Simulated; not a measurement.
**NaCa: a trial structure relaxed**

Where does NaCa go from the start given, caesium chloride type (Pm-3m, No. 221)?

Method: DFT PBE, scalar-relativistic, plane waves, PAW.

**1. The structure to begin with**

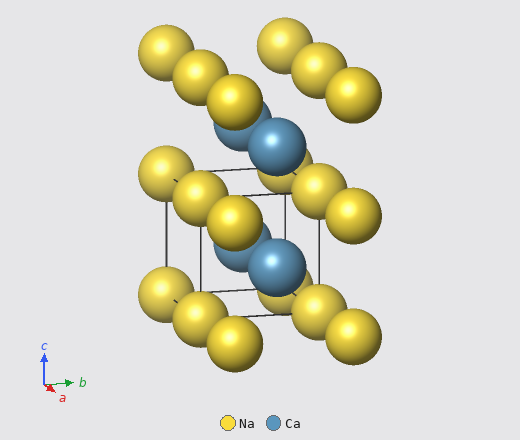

Start, viewed slightly off an axis; sodium yellow, calcium blue. 2×1×2 cells are drawn. Atoms on the faces are drawn again on the opposite ones.

Structure file:

```cif
data_structure
_symmetry_space_group_name_H-M 'P 1'
_symmetry_Int_Tables_number 1
_cell_length_a 3.6900
_cell_length_b 3.6900
_cell_length_c 3.6900
_cell_angle_alpha 90.000
_cell_angle_beta 90.000
_cell_angle_gamma 90.000
_cell_volume 50.24
loop_
_atom_site_label
_atom_site_type_symbol
_atom_site_fract_x
_atom_site_fract_y
_atom_site_fract_z
_atom_site_occupancy
Na1 Na 0.00000 0.00000 0.00000 1
Ca1 Ca 0.50000 0.50000 0.50000 1
```

**2. Quick check of gap, pressure and forces**

File input.yaml:

```yaml
crystal:
  lattice:
    - [3.6899537297, 0.0, 0.0]
    - [0.0, 3.6899537297, 0.0]
    - [0.0, 0.0, 3.6899537297]
  atoms:
    - { symbol: Na, position: [0.0, 0.0, 0.0] }
    - { symbol: Ca, position: [0.5, 0.5, 0.5] }
basis:
  ecutwfc: 420
kpoints:
  mp_grid: { grid: [6, 6, 6] }
hamiltonian:
  xc: pbe
scf:
  occupations: { method: gaussian, width: 0.1 }
  lower_state_search: "off"
output:
  forces: true
  stress: true
  eigenvalues: true
```

The run is started by

```sh
$ dft run input.yaml --threads 1 --pin off --max-ram 2560MiB --backend cpu --events-out ev --progress --plain --runs-dir out
```

Output, cut to the lines that bear on the results:

```text
Warning: RAYON_NUM_THREADS=1 ignored (pool sized by the plan → 1); use --threads N
[...]
Pseudopotentials: kind: paw
Pseudopotential: Na, paw, valence charge 9, recommended cutoff 420 eV (normal), Na.paw
Pseudopotential: Ca, paw, valence charge 10, recommended cutoff 420 eV (normal), Ca.paw
Functional definition: PBE
[...]
Crystal: 2 atoms, lattice volume = 50.242 Å³
Basis set: ecut = 420 eV, 1021 PW (Γ), exchange–correlation on 50×50×50 points (8 copies of the dense FFT grid, shifted against one another)
Bands: 14, of which v1, the nominal top of the filled ones, is band 10 counted from 1 (9 counted from 0)
Symmetry: 48 space group operations
Space group: Pm-3m (ITA 221), of the structure as read, at distance tolerance 3.7e-5 Å
[...]
SCF converged after 6 iterations
Free energy (F): -3302.353083 eV
[...]
E sigma→0 (E₀):  -3302.347345 eV
Entropy (-TS):   -0.011476 eV (-5.738 meV/atom)
Fermi energy:    6.838086 eV
[...]
--- Forces (eV/Å), atoms counted from 1 ---
  atom   1  Na    -0.00000000    -0.00000000    -0.00000000
  atom   2  Ca    -0.00000000     0.00000000     0.00000000
[...]
--- Stress (GPa, compression-positive) ---
       12.588784       0.000000       0.000000
       -0.000000      12.588784       0.000000
        0.000000       0.000000      12.588784
  P = ⅓ Tr σ = 12.5888 GPa (125.888 kbar)
--- Band table (eV; the first three rows and the last of 20) ---
  k-point 0: bands = ["-45.5020", "-34.8880", "-17.4445", "-17.4445", "-17.4445", "-15.8570", "-15.8570", "-15.8570", "2.1175", "7.3498", "7.3498", "10.7052", "10.7052", "10.7052"]
[...]
```

Wall time 0.9 s (1 thread of Arm Neoverse V2, shared host); peak memory 0.26 GiB.

The probe gives pressure 12.6 GPa, largest force 0.00 eV/Å, gap on this mesh none (metal). Stress or forces are large, so a loose relaxation on a coarse mesh comes first.

[end of part 1 of 4]
